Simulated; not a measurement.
CH$_{3}$F$_{2}$NSi: several calculations on one system

Part 1: Relaxation

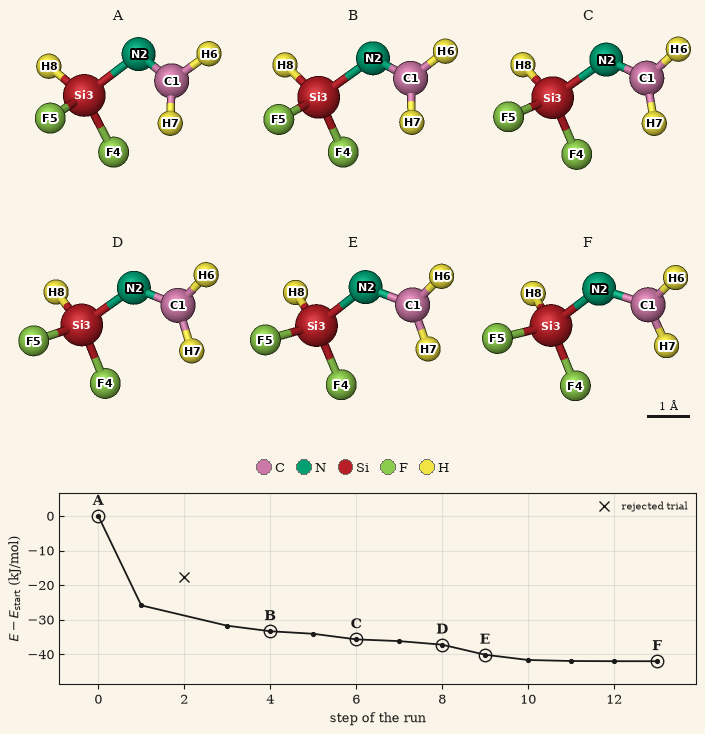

Frames of a relaxation of CH₃F₂NSi, marked on the history of the run. A ball-and-stick model, seen at a tilt.

The run was meant to prepare an end point of a later path (torsion) calculation, from a guessed geometry; whether the relaxed structure still is that end point isn't judged here.

These are results of an electronic-structure code, RKS PBE0-D4/def2-SVP, not measurements. Set-up: no spin polarisation; force threshold 0.015 eV/Å; at most 40 steps.

**Describe the path.**

Over 12 accepted moves (13 points after the start) the energy falls by 42.0 kJ/mol. Largest force component: 4.4 eV/Å at the start, 0.0094 eV/Å at the end. The line search rejected the trial step at point 2 of the run, counted from 0. H7 moves most after the best rigid fit: 0.94 Å. By element the largest moves are H 0.94 Å, F 0.61 Å, N 0.56 Å, C 0.17 Å, Si 0.17 Å. Near-neighbour distances that change, for instance: Si3–H8 1.410 → 1.473 Å, C1–H6 1.167 → 1.106 Å, C1–N2 1.312 → 1.263 Å, Si3–F4 1.661 → 1.618 Å. Bond angles that change, for instance: C1–N2–Si3 113.1° → 126.5°, N2–C1–H6 113.9° → 120.3°, N2–C1–H7 130.2° → 124.3°. Among other motions, groups turn about N2–Si3 by about 60°. From step 0 to 4: F5 moves most (0.18 Å), energy −33.3 kJ/mol. From step 4 to 6: H7 moves most (0.24 Å), energy −2.35 kJ/mol. From step 6 to 8: H7 moves most (0.26 Å), energy −1.54 kJ/mol. From step 8 to 9: H7 moves most (0.20 Å), energy −2.91 kJ/mol. From step 9 to 13: H7 moves most (0.21 Å), energy −1.87 kJ/mol.

Part 2: Relaxation

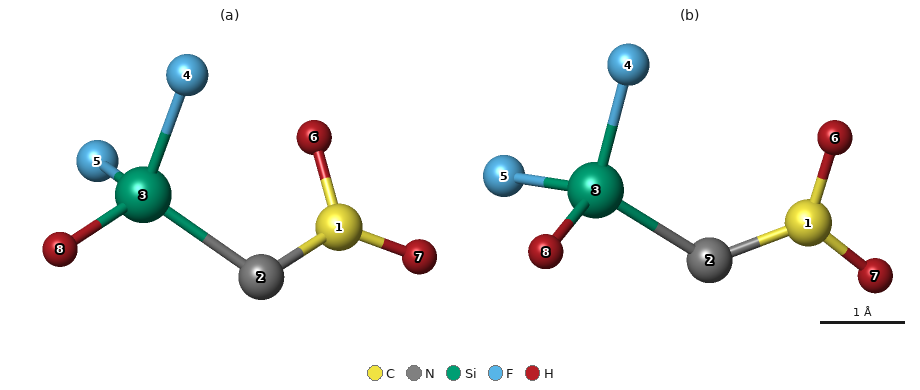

The structure of CH₃F₂NSi before (left) and after (right) a relaxation, at one scale.

The picture is a ball-and-stick view, seen from a free direction.

The run was meant to prepare an end point of a later path (torsion) calculation, from a guessed geometry; whether the relaxed structure still is that end point isn't judged here.

The calculation used an electronic-structure code, RKS PBE0-D4/def2-SVP.

Input file:
```yaml
crystal:
  periodic: [false, false, false]
  atoms:
    - { symbol: C, position_ang: [0.4294, 1.3307, 0.1468] }
    - { symbol: "N", position_ang: [-0.7004, 0.6907, -0.0378] }
    - { symbol: Si, position_ang: [-2.07074, 1.74439, -0.12699] }
    - { symbol: F, position_ang: [-2.05959, 2.656, 1.26187] }
    - { symbol: F, position_ang: [-1.77927, 2.79453, -1.32034] }
    - { symbol: H, position_ang: [0.312, 2.4904, 0.1996] }
    - { symbol: H, position_ang: [1.4281, 0.958, 0.23] }
    - { symbol: H, position_ang: [-3.27911, 1.04668, -0.33323] }
basis:
  gaussian: { orbitals: def2-SVP }
hamiltonian:
  xc: pbe0
  dispersion: d4
relax:
  f_tol: 0.015
  max_steps: 40
output:
  orbitals: {}
```

Command:
```bash
dft run input.yaml --threads 1 --pin off --max-ram 2048MiB --backend cpu --events-out ev --progress --plain --runs-dir out
```

Describe what moved and what it gained.

Answer. The energy falls by 0.547 eV in 18 accepted moves (22 points after the start). Largest force component: 4.5 eV/Å at the start, 0.011 eV/Å at the end. The line search rejected the trial steps at points 2, 8, 12, 20 of the run, counted from 0. The largest move after the best rigid fit is that of H6, 1.02 Å. By element the largest moves are H 1.02 Å, F 0.68 Å, N 0.62 Å, Si 0.18 Å, C 0.13 Å. Near-neighbour distances that change, for instance: Si3–H8 1.410 → 1.473 Å, C1–H6 1.167 → 1.109 Å, C1–N2 1.312 → 1.263 Å, Si3–F4 1.661 → 1.617 Å. Among the angles between lasting bonds that change: C1–N2–Si3 113.1° → 126.5°, N2–C1–H6 113.9° → 124.3°, N2–C1–H7 130.2° → 120.3°. Among other motions, groups turn about N2–Si3 by about 60°. The run took 2.4 min on 1 thread of Arm Neoverse N1, with other jobs on the host, peak memory 0.27 GiB.

Part 3: Path

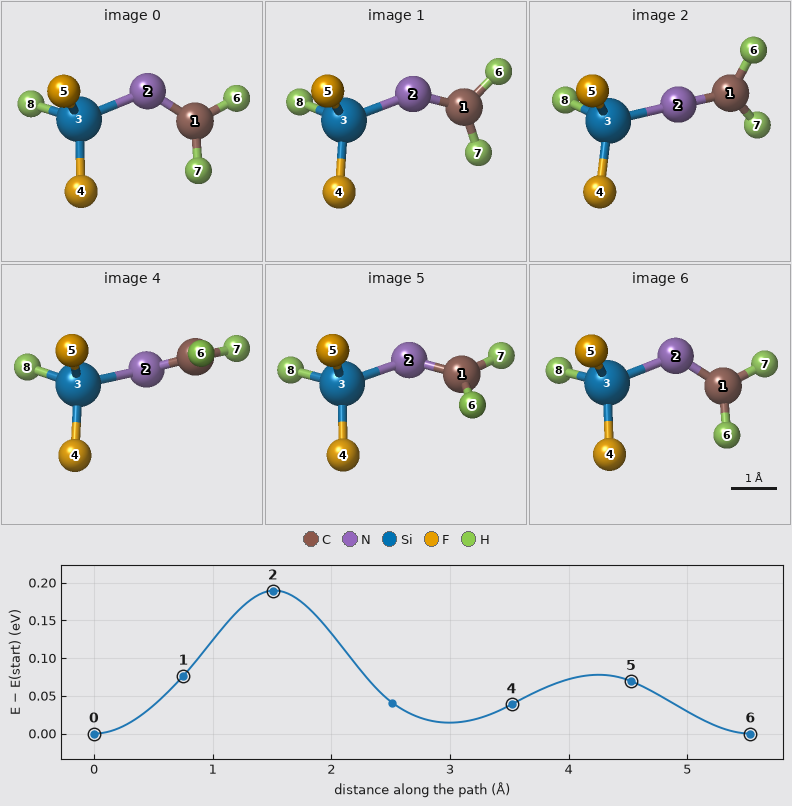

A nudged-elastic-band calculation for CH3F2NSi. Images are numbered from 0 (start) to 6 (end). A ball-and-stick model, seen at a tilt.

Level of theory: RKS PBE0-D4/def2-SVP. Settings: 5 movable images; climbing image; force threshold 0.03 eV/Å; iteration limit 60; starting path through a guess of the saddle point.

Q: Describe the mechanism and the energy profile.

A: The two ends have the same energy, and the highest point, image 2, lies 0.190 eV above the start. The path has more than one stage, and so few images may leave a stage unresolved. No bond forms or breaks between the ends. Among the angles between lasting bonds that change up to the highest image: C1–N2–Si3 126.5° → 178.7°, N2–Si3–F5 108.1° → 111.8°. The band converged in 28 iterations. The largest component of the band force went from 93 to 0.022 eV/Å. The climbing image converged on the top of the path. Its vibrational analysis gives one imaginary mode (183i cm⁻¹), as a transition state must have.

Cost: 12 min on 1 thread of Arm Neoverse N1 (shared host), peak memory 0.28 GiB.
